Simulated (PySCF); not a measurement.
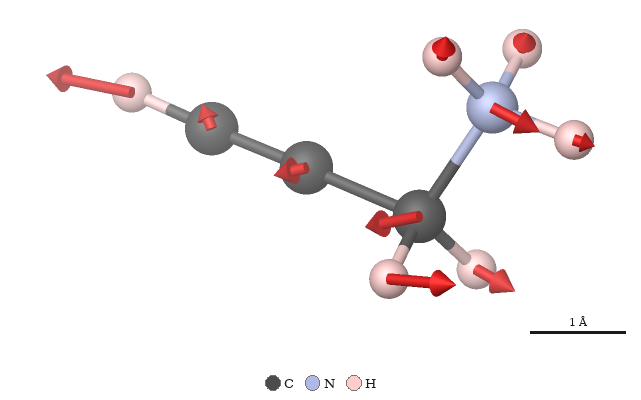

This is a relaxation of C3H6N (charge +1). The starting structure is drawn; red arrows show the displacements, magnified 20 times. The two geometries are superimposed by the best rigid fit.

A ball-and-stick model, seen at a tilt.

The start comes from GFN2-xTB. Its atoms were then displaced at random by about 0.01 Å.

Computed with PBE0-D3(BJ)/def2-SVP geometry optimisation, gas phase in PySCF 2.14.0, density-fitted response routines. 

**What did the optimiser do to the structure, and how much energy did it gain?**

The energy falls by 13.1 kJ/mol in 7 geometry steps. The atom that moves furthest after the best rigid fit is an H atom (0.056 Å). By element the largest moves are H 0.056 Å, C 0.037 Å, N 0.029 Å. Among the contacts that change: C–H 1.034 → 1.079 Å, C–N 1.476 → 1.509 Å, H–N 1.000 → 1.030 Å, C–H 1.084 → 1.101 Å. Among the angles between lasting bonds that change: N–C–H 111.2° → 107.0°, C–C–H 108.4° → 112.1°, C–C–H 108.7° → 112.1°. Cost: 16 s on 1 thread of Arm Neoverse V1, with other jobs on the host.
